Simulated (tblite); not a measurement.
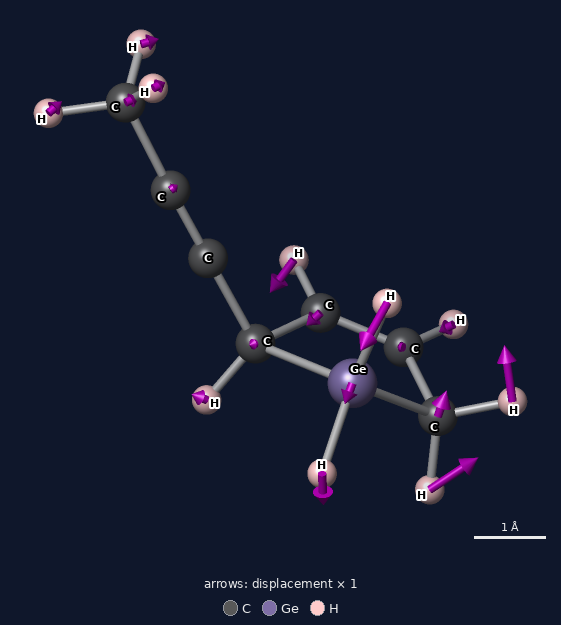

A relaxation of C7H10Ge. The starting structure is drawn; purple arrows show the displacements, at their true length. The two geometries are superimposed by the best rigid fit.

A ball-and-stick model, seen from a free direction.

Level of theory: GFN2-xTB geometry optimisation, gas phase (tblite). 

Question: Describe the change and its energy.

Answer: An H atom moves most after the best rigid fit: 0.87 Å. Largest moves by element: H 0.87 Å, C 0.40 Å, Ge 0.32 Å. Some distances before and after: C–H 1.135 → 1.082 Å, C–C 1.498 → 1.448 Å, C–C 1.273 → 1.322 Å, C–Ge 1.972 → 2.006 Å. Bond angles that change, for instance: H–Ge–H 115.7° → 106.9°, C–C–Ge 107.8° → 113.8°, C–C–H 115.4° → 109.7°. After 115 geometry steps the energy has fallen by 52.7 kJ/mol. Cost: 1.4 s on 1 thread of Arm Neoverse N1 (shared host).
